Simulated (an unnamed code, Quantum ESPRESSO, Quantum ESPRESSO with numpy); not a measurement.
# Quantum ESPRESSO and the unnamed code on the carriers of Sr2SeO (invented, started as alpha-NaFeO2), part 3 of 4

Wanted: the same band-edge quantities of Sr2SeO (invented, started as alpha-NaFeO2) from two programs at one cell.

Quantum ESPRESSO 7.5 and the unnamed code; DFT PBEsol, scalar-relativistic, plane waves, GBRV ultrasoft pseudopotentials (the session's first sound run).

So far. Step 2 (Ground state, Quantum ESPRESSO): At this level the gap is 1.81 eV on the k-mesh of the self-consistent run, which can miss the band edges.

### Step 4. Effective masses, Quantum ESPRESSO

The curvature is taken from levels at small steps around each extremum, in 13 directions and at two step lengths.

Input file bands.in:

```
 &control
  verbosity = 'high'
    calculation='bands',
    prefix='x',
    outdir='./tmp',
    pseudo_dir='./pseudo',
 /
 &system
  nbnd = 26
    ibrav=0,
    nat=4,
    ntyp=3,
    ecutwfc=45.0,
    ecutrho=270.0,
    occupations='fixed',
 /
 &electrons
  diago_full_acc = .true.
  diago_thr_init = 1.0d-9
    conv_thr=1.0d-12,
    mixing_beta=0.7,
    electron_maxstep=100,
 /
ATOMIC_SPECIES
 O      15.9990  O.upf
 Se     78.9710  Se.upf
 Sr     87.6200  Sr.upf
CELL_PARAMETERS angstrom
     1.982431184    1.144557177    6.643391645
    -1.982431184    1.144557177    6.643391645
     0.000000000   -2.289114355    6.643391645
ATOMIC_POSITIONS crystal
 O      0.000000000   0.000000000   0.000000000
 Se     0.500000000   0.500000000   0.500000000
 Sr     0.263458745   0.263458745   0.263458745
 Sr     0.736541255   0.736541255   0.736541255
K_POINTS crystal
 159
   0.000000000 -0.500000000 -0.500000000 1
   0.012620549 -0.512620549 -0.500000000 1
   0.007286477 -0.492713523 -0.514572955 1
   0.042293145 -0.457706855 -0.457706855 1
   0.014076393 -0.503771758 -0.510304635 1
   0.003771758 -0.514076393 -0.489695365 1
   0.038829845 -0.479018306 -0.470094231 1
  -0.020981694 -0.538829845 -0.529905769 1
      [... 151 more points cut here ...]
```

The run is started by

```console
> OMP_NUM_THREADS=1 mpirun -n 4 pw.x -nk 4 -in bands.in > bands.out
```

Numbers of over 12 decimals in the logs are rounded to 6 here.

The log of the run:

```text
[banner, memory and clock lines left out]
Program PWSCF v.7.5

     Atomic positions and unit cell read from directory:
     ./tmp/x.save/

     Message from routine setup:
     using ibrav=0 with symmetry is DISCOURAGED, use correct ibrav instead

     G-vector sticks info

     bravais-lattice index     =            0
     lattice parameter (alat)  =      13.2786  a.u.
     unit-cell volume          =     610.3421 (a.u.)^3
     number of atoms/cell      =            4
     number of atomic types    =            3
     number of electrons       =        32.00
     number of Kohn-Sham states=           26
     kinetic-energy cutoff     =      45.0000  Ry
     charge density cutoff     =     270.0000  Ry
     Exchange-correlation= SLA  PW   PSX  PSC
                           (   1   4  10   8   0   0   0)

     celldm(1)=  13.278563  celldm(2)=   0.000000  celldm(3)=   0.000000
     celldm(4)=   0.000000  celldm(5)=   0.000000  celldm(6)=   0.000000

     crystal axes: (cart. coord. in units of alat)
               a(1) = (   0.282128   0.162887   0.945448 )
               a(2) = (  -0.282128   0.162887   0.945448 )
               a(3) = (   0.000000  -0.325773   0.945448 )

     reciprocal axes: (cart. coord. in units 2 pi/alat)
               b(1) = (  1.772246  1.023207  0.352567 )
               b(2) = ( -1.772246  1.023207  0.352567 )
               b(3) = (  0.000000 -2.046414  0.352567 )

     PseudoPot. # 1 for O  read from file:
     ./pseudo/O.upf
     Pseudo is Ultrasoft + core correction, Zval =  6.0
     Using radial grid of  737 points,  5 beta functions with:
                l(1) =   0
                l(2) =   0
                l(3) =   1
                l(4) =   1
                l(5) =   2
     Q(r) pseudized with  8 coefficients,  rinner =    0.900   0.900   0.900
                                                       0.900   0.900

     PseudoPot. # 2 for Se read from file:
     ./pseudo/Se.upf
     Pseudo is Ultrasoft + core correction, Zval =  6.0
     Using radial grid of  877 points,  6 beta functions with:
                l(1) =   0
                l(2) =   0
                l(3) =   1
                l(4) =   1
                l(5) =   2
                l(6) =   2
     Q(r) pseudized with  8 coefficients,  rinner =    1.300   1.300   1.300
                                                       1.300   1.300

     PseudoPot. # 3 for Sr read from file:
     ./pseudo/Sr.upf
     Pseudo is Ultrasoft + core correction, Zval = 10.0
     Using radial grid of  883 points,  6 beta functions with:
                l(1) =   0
                l(2) =   0
                l(3) =   1
                l(4) =   1
                l(5) =   2
                l(6) =   2
     Q(r) pseudized with  6 coefficients,  rinner =    1.400   1.400   1.400
                                                       1.400   1.400

     atomic species   valence    mass     pseudopotential
     O                 6.00    15.99900     O ( 1.00)
     Se                6.00    78.97100     Se( 1.00)
     Sr               10.00    87.62000     Sr( 1.00)

     12 Sym. Ops., with inversion, found

   Cartesian axes

     site n.     atom                  positions (alat units)
         1        O      tau(   1) = (   0.0000000   0.0000000   0.0000000  )
         2        Se     tau(   2) = (   0.0000000  -0.0000000   1.4181720  )
         3        Sr     tau(   3) = (   0.0000000  -0.0000000   0.7472596  )
         4        Sr     tau(   4) = (   0.0000000  -0.0000000   2.0890843  )

   Crystallographic axes

     site n.     atom                  positions (cryst. coord.)
         1        O      tau(   1) = (  0.0000000  0.0000000  0.0000000  )
         2        Se     tau(   2) = (  0.5000000  0.5000000  0.5000000  )
         3        Sr     tau(   3) = (  0.2634587  0.2634587  0.2634587  )
         4        Sr     tau(   4) = (  0.7365413  0.7365413  0.7365413  )

     number of k points=   159
                       cart. coord. in units 2pi/alat
        k(    1) = (   0.8861232   0.5116035  -0.3525666), wk =   0.0125786
        k(    2) = (   0.9308567   0.5116035  -0.3525666), wk =   0.0125786
        k(    3) = (   0.8861232   0.5563369  -0.3525666), wk =   0.0125786
        k(    4) = (   0.8861232   0.5116035  -0.3078331), wk =   0.0125786
        k(    5) = (   0.9177545   0.5432348  -0.3525666), wk =   0.0125786
        k(    6) = (   0.9177545   0.4799721  -0.3525666), wk =   0.0125786
        [...]

                       cryst. coord.
        k(    1) = (   0.0000000  -0.5000000  -0.5000000), wk =   0.0125786
        k(    2) = (   0.0126205  -0.5126205  -0.5000000), wk =   0.0125786
        k(    3) = (   0.0072865  -0.4927135  -0.5145730), wk =   0.0125786
        k(    4) = (   0.0422931  -0.4577069  -0.4577069), wk =   0.0125786
        k(    5) = (   0.0140764  -0.5037718  -0.5103046), wk =   0.0125786
        k(    6) = (   0.0037718  -0.5140764  -0.4896954), wk =   0.0125786
        [...]

     Dense  grid:    45689 G-vectors     FFT dimensions: (  72,  72,  72)

     Smooth grid:    24773 G-vectors     FFT dimensions: (  60,  60,  60)

     Check: negative core charge=   -0.000001

     The potential is recalculated from file :
     ./tmp/x.save/charge-density

     negative rho (up, down):  1.318E-01 0.000E+00
     Starting wfcs are   34 randomized atomic wfcs

     Band Structure Calculation
     Davidson diagonalization with overlap

     Computing kpt #:     1  of    40 on this pool

     Computing kpt #:     2  of    40 on this pool

     Computing kpt #:     3  of    40 on this pool

     Computing kpt #:     4  of    40 on this pool

     Computing kpt #:     5  of    40 on this pool

     Computing kpt #:     6  of    40 on this pool

     Computing kpt #:     7  of    40 on this pool

     Computing kpt #:     8  of    40 on this pool

     Computing kpt #:     9  of    40 on this pool

     Computing kpt #:    10  of    40 on this pool

     Computing kpt #:    11  of    40 on this pool

     Computing kpt #:    12  of    40 on this pool

     Computing kpt #:    13  of    40 on this pool

     Computing kpt #:    14  of    40 on this pool

     Computing kpt #:    15  of    40 on this pool

     Computing kpt #:    16  of    40 on this pool

[...]
Computing kpt #:    33  of    40 on this pool

     Computing kpt #:    34  of    40 on this pool

     Computing kpt #:    35  of    40 on this pool

     Computing kpt #:    36  of    40 on this pool

     Computing kpt #:    37  of    40 on this pool

     Computing kpt #:    38  of    40 on this pool

     Computing kpt #:    39  of    40 on this pool

     Computing kpt #:    40  of    40 on this pool

     ethr =  1.00E-09,  avg # of iterations = 35.6

     End of band structure calculation

          k = 0.8861 0.5116-0.3526 (  3108 PWs)   bands (ev):

   -26.1328 -26.1091  -9.4835  -8.5864  -8.2768  -8.2309  -8.1087  -8.0799
    -7.3703  -3.2882   4.3883   5.6040   5.6818   5.7935   6.4813   7.0603
     9.4312  12.7325  12.8141  13.4274  14.2251  14.2982  14.3608  14.8428
    15.9735  16.1749

          k = 0.9309 0.5116-0.3526 (  3115 PWs)   bands (ev):

   -26.1331 -26.1090  -9.4819  -8.5863  -8.2778  -8.2313  -8.1083  -8.0801
    -7.3682  -3.2896   4.3963   5.6047   5.6822   5.7931   6.4762   7.0554
     9.4431  12.6917  12.8354  13.4302  14.2169  14.2723  14.3823  14.8458
    15.9577  16.1528

          k = 0.8861 0.5563-0.3526 (  3115 PWs)   bands (ev):

   -26.1328 -26.1091  -9.4821  -8.5859  -8.2810  -8.2307  -8.1081  -8.0811
    -7.3674  -3.2887   4.3954   5.6047   5.6839   5.7933   6.4763   7.0444
     9.4493  12.7097  12.8207  13.4390  14.2065  14.3043  14.3732  14.8509
    15.9416  16.1632

          k = 0.8861 0.5116-0.3078 (  3118 PWs)   bands (ev):

   -26.1328 -26.1091  -9.4827  -8.5859  -8.2764  -8.2329  -8.1097  -8.0802
    -7.3686  -3.2884   4.3949   5.6055   5.6796   5.7932   6.4726   7.0585
     9.4435  12.6708  12.8467  13.4444  14.2007  14.2353  14.4313  14.8745
    15.9671  16.1575

     [... levels at further points cut ...]
          k = 0.0194-0.0194-0.0194 (  3071 PWs)   bands (ev):

   -26.1908 -26.1146  -9.4002  -8.1268  -8.1256  -8.0690  -8.0501  -8.0471
    -7.5656  -3.5976   4.4043   5.5099   5.5103   6.7892   7.6476   7.6570
     9.9327  11.8045  11.8210  11.8250  12.6334  13.2518  13.2603  13.7615
    14.4593  14.4787

     XML data file, pseudopotentials, collected wavefunctions
```

Hardware: 4 MPI ranks of Arm Neoverse V2, shared host.

This step gave:

| Property | Result |
| --- | --- |
| gap | 1.772 eV |
| least direct gap at the extrema | 2.262 eV |

Principal masses from central differences at 0.008 and 0.03 1/Å; none where several bands meet, where no mass tensor could be fitted or where the gap at the point is too small for a parabola; 0.04 and 0.08 1/Å away from Γ, extrapolated to zero step, since the plane-wave count jumps with k. Band extrema:

| band | point | k1 | k2 | k3 | valleys in the zone | degeneracy | E - E_VBM (eV) | direct gap there (eV) | m1 (m_e) | m2 (m_e) | m3 (m_e) | DOS mass of one valley (m_e) | conductivity mass (m_e) | non-parabolicity (1/eV) |
| --- | --- | --- | --- | --- | --- | --- | --- | --- | --- | --- | --- | --- | --- | --- |
| conduction | F | 0 | -0.5 | 0.5 | 3 | 1 | 1.772 | 2.371 | 0.284 | 0.366 | 1.36 | 0.521 | 0.43 | - |
| conduction | Γ | 0 | 0 | 0 | 1 | 1 | 2.262 | 2.262 | 0.25 | 0.335 | 0.335 | 0.304 | 0.301 | - |
| valence | Γ | 0 | 0 | 0 | 1 | 2 | 0 | 2.262 | - | - | - | - | - | - |

Cartesian directions of the cell. Directional masses, by row:

| band | point | branch from the edge | offset from the edge (eV) | m along 100 (m_e) | m along 010 (m_e) | m along 001 (m_e) | m along 110 (m_e) | m along 101 (m_e) | m along 011 (m_e) | m along 111 (m_e) |
| --- | --- | --- | --- | --- | --- | --- | --- | --- | --- | --- |
| conduction | F | 1 | 0 | 0.511 | 0.334 | 0.492 | 0.635 | 0.855 | 0.491 | 1.16 |
| conduction | Γ | 1 | 0 | 0.335 | 0.335 | 0.25 | 0.335 | 0.286 | 0.286 | 0.301 |
| valence | Γ | 1 | 0 | 1.16 | 1.16 | 1.52 | 1.16 | 1.37 | 0.99 | 1.62 |
| valence | Γ | 2 | 0 | 0.223 | 0.223 | 1.52 | 0.223 | 0.384 | 0.431 | 0.295 |

The refined gap is 1.772 eV, 43 meV under the value on the ground-state mesh, which misses an extremum.

### Step 5. Transport from the interpolated bands, Quantum ESPRESSO

Boltzmann transport with one relaxation time: doping only moves the chemical potential, and τ drops out of the Seebeck and Hall coefficients.

This step: DFT PBEsol, scalar-relativistic, plane waves, GBRV ultrasoft pseudopotentials (Quantum ESPRESSO with numpy post-processing).

This step gave:

- hole density-of-states mass at 300 K: 1.58 m_e, all valleys
- electron density-of-states mass at 300 K: 1.1 m_e, all valleys; rough where light
- gap used: 1.772 eV

Mean of the diagonal. Table of Seebeck coefficient by n-type doping:

| n-type doping (cm^-3) | 300 K (μV/K) | 600 K (μV/K) | 900 K (μV/K) |
| --- | --- | --- | --- |
| 1.0e17 | -700 | -791 | -845 |
| 1.0e18 | -502 | -593 | -648 |
| 3.0e18 | -408 | -498 | -553 |
| 1.0e19 | -306 | -395 | -450 |
| 3.0e19 | -216 | -303 | -356 |
| 1.0e20 | -129 | -206 | -256 |
| 3.0e20 | -70.6 | -128 | -172 |
| 1.0e21 | -34.2 | -67.2 | -97.4 |

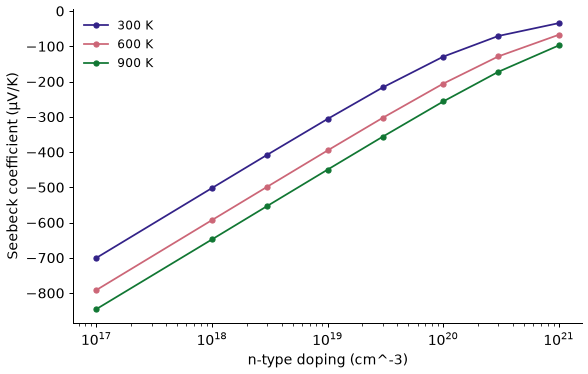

Seebeck coefficient against n-type doping.

Mean of the diagonal. Table of Seebeck coefficient by p-type doping:

| p-type doping (cm^-3) | 300 K (μV/K) | 600 K (μV/K) | 900 K (μV/K) |
| --- | --- | --- | --- |
| 1.0e17 | 752 | 848 | 897 |
| 1.0e18 | 554 | 649 | 704 |
| 3.0e18 | 460 | 555 | 610 |
| 1.0e19 | 357 | 451 | 506 |
| 3.0e19 | 266 | 358 | 412 |
| 1.0e20 | 174 | 258 | 310 |
| 3.0e20 | 103 | 172 | 220 |
| 1.0e21 | 47.5 | 91.8 | 130 |

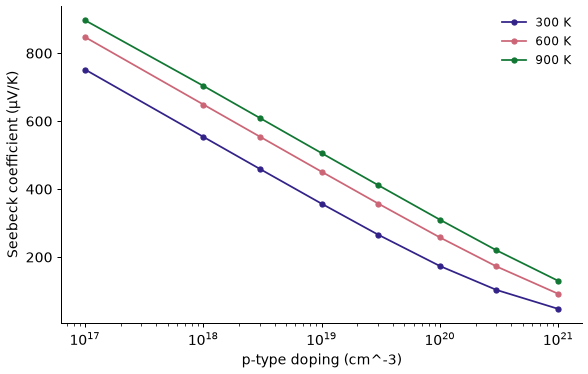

Seebeck coefficient against p-type doping.

Settings: bands on 12×12×12 points, 1089 star functions (5 a point), sums on 81×81×81; no shift of the gap.

### Step 6. Deformation potentials, Quantum ESPRESSO

Levels of different cells share no zero. Differences between bands need none; single edges are taken against the potential at the nuclei and a deep semicore band.

This step gave:

- modulus for uniform scaling (Voigt): 61.4 GPa
- conduction volume potential: 4.508 eV, from the deepest semicore band
- valence volume potential: 1.787 eV, from the deepest semicore band
- bulk modulus: 61.4 GPa
- volume deformation potential of the gap: 2.721 eV, dE_gap/dlnV
- pressure coefficient of the gap: -45.5 meV/GPa

Central differences at +-0.01; hydro per unit volume strain; mean over a degenerate set; potential at the nuclei: smooth potential under a Gaussian of 0.2 Å, mean over atoms; neither reference gives absolute potentials. Deformation, by row:

| strain | band | point | kx (Å⁻¹) | ky (Å⁻¹) | kz (Å⁻¹) | dE/d(strain), from the electrostatic potential at the nuclei (eV) | the same from the deepest semicore band (eV) | lowest branch less the mean (eV) | highest branch less the mean (eV) |
| --- | --- | --- | --- | --- | --- | --- | --- | --- | --- |
| hydro | conduction | F | -0.792 | -0.457 | 0.315 | 3.563 | 4.508 | - | - |
| hydro | conduction | Γ | 0 | 0 | 0 | -2.857 | -1.912 | - | - |
| hydro | valence | Γ | 0 | 0 | 0 | 0.842 | 1.787 | 0 | 0 |
| zz | conduction | F | -0.792 | -0.457 | 0.315 | 3.572 | 4.465 | - | - |
| zz | conduction | Γ | 0 | 0 | 0 | -5.91 | -5.017 | - | - |
| zz | valence | Γ | 0 | 0 | 0 | 5.07 | 5.964 | 0 | 0 |

One per cent more volume, by uniform scaling, moves the gap of 1.77 eV by +27 meV.

### Step 7. Bands over the whole zone, the unnamed code

This step: DFT PBEsol, scalar-relativistic, plane waves, PAW; PAW set soft_1 (unnamed code).

Input file input.yaml:

```yaml
crystal:
  lattice:
    - [1.9824311837, 1.1445571774, 6.643391645]
    - [-1.9824311837, 1.1445571774, 6.643391645]
    - [0.0, -2.2891143552, 6.6433916449]
  atoms:
    - { symbol: O, position: [0.0, 0.0, 0.0] }
    - { symbol: Se, position: [0.5, 0.5, 0.5] }
    - { symbol: Sr, position: [0.2634497878, 0.2634497878, 0.2634497878] }
    - { symbol: Sr, position: [0.7365502122, 0.7365502122, 0.7365502122] }
kpoints:
  mp_grid: { grid: [9, 9, 9] }
  band_path:
    path:
      - [[0.0, 0.0, 0.0], [0.5, 0.5, 0.5], [0.81354524, 0.18645476, 0.5]]
      - [[0.5, -0.18645476, 0.18645476], [0.5, 0.0, 0.0], [0.0, 0.0, 0.0], [0.34322738, -0.34322738, 0.0]]
      - [[0.65677262, 0.0, 0.34322738], [0.5, 0.0, 0.5], [0.0, 0.0, 0.0]]
    npoints: 8
hamiltonian:
  xc: pbesol
  pseudopotentials: { kind: paw, paw: { folder: soft_1 }, xc_functional: pbe }
scf:
  occupations: { method: gaussian, width: 0.01 }
  n_extra_bands: 10
output:
  eigenvalues: true
  boltztrap: { nscf_kmesh: [12, 12, 12] }
checkpoint:
  read: start.run
  write: ck
  compress: false
  write_wavefunctions: false
  write_every: 100000
```

The run is started by

```console
> dft run input.yaml --threads 4 --pin off --max-ram 9216MiB --backend cpu --events-out ev --progress --plain --runs-dir out
```

The log of the run:

```text
Warning: checkpoint.read: basis.xc_grid differs: saved 2, current 1 (points along each axis for each point of the dense box; where the key is left out runs that use forces, runs that use the stress, dielectric runs by a finite field, finite-displacement phonons, runs of phonons.displacement_patterns under a GGA or a meta-GGA, phonons by method: dfpt, dielectric runs by the response, runs on support functions, runs on [...]
[...]
--- Band table (eV; the first three rows and the last of 85) ---
  k-point 0: bands = [... 17 lower, 5.9651, 7.2480, 8.1078, 8.1078, 10.3683, 12.2649, 12.2649, 12.2692, ... 6 higher]
  k-point 1: bands = [... 17 lower, 5.9936, 7.1000, 7.5687, 7.9939, 10.7349, 11.9623, 12.5766, 12.6936, ... 6 higher]
  k-point 2: bands = [... 17 lower, 6.0583, 6.6377, 6.9635, 7.7527, 11.3020, 11.5553, 12.8057, 13.2112, ... 6 higher]
  k-point 84: bands = [... 17 lower, 6.0621, 6.4063, 7.5516, 7.8389, 11.2259, 12.0815, 12.6797, 12.9814, ... 6 higher]
[key lines of the parts left out:]
SCF converged after 7 iterations
Free energy (F): -12976.117367 eV
Fermi energy:    9.016678 eV
```

It took 7.4 s on 4 threads; peak memory 0.57 GiB; 28 s of CPU time.

This step gave:

* free energy: -12976.1174 eV
* energy per atom: -3244.0293 eV
* volume per atom: 22.61 Å³/atom
* gap on the ground-state mesh: 1.818 eV
* direct gap on the ground-state mesh: 2.260 eV

The electronic bands at the labelled points (eV, zero at the Fermi level of the run; v1 is the highest filled band, c1 the lowest empty one):

| point | v4 | v3 | v2 | v1 | c1 | c2 | c3 | c4 |
| --- | --- | --- | --- | --- | --- | --- | --- | --- |
| Γ | -3.05 | -1.77 | -0.91 | -0.91 | 1.35 | 3.25 | 3.25 | 3.25 |
| T | -2.96 | -2.96 | -1.14 | -1.14 | 2.30 | 3.29 | 3.93 | 3.93 |
| H2 | -2.80 | -2.60 | -2.56 | -2.52 | 2.52 | 3.44 | 3.76 | 4.95 |
| jump to H0 | -2.80 | -2.60 | -2.56 | -2.52 | 2.52 | 3.44 | 3.76 | 4.95 |
| L | -2.87 | -2.71 | -2.60 | -1.62 | 2.13 | 2.41 | 3.91 | 5.23 |
| Γ | -3.05 | -1.77 | -0.91 | -0.91 | 1.35 | 3.25 | 3.25 | 3.25 |
| S0 | -2.78 | -2.65 | -2.55 | -2.51 | 2.58 | 3.48 | 3.75 | 4.84 |
| jump to S2 | -2.78 | -2.65 | -2.55 | -2.51 | 2.58 | 3.48 | 3.75 | 4.84 |
| F | -2.88 | -2.77 | -2.08 | -1.51 | 0.87 | 4.17 | 4.25 | 4.86 |
| Γ | -3.05 | -1.77 | -0.91 | -0.91 | 1.35 | 3.25 | 3.25 | 3.25 |

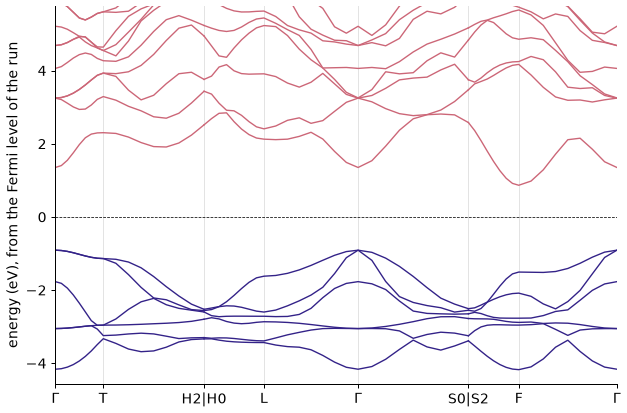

Electronic bands along the path; lines of filled and empty bands in two colours.

On this path the gap is indirect, 1.77 eV, with the valence top at Γ and the conduction bottom at F. The least direct gap is 2.26 eV.

(Part 3 of 4 ends here.)

[Launcher and loader lines and one remark on files are left out of these logs.]

[Logs are printed without paths, hosts, clocks, repeated set-up lines and the standing remarks that a program may print on its own settings, such as how far it seeks lower states.]

[Hosts, paths, dates, database ids (printed as entryN), source tags and the programs' standing remarks are cut or masked in the printed files.]
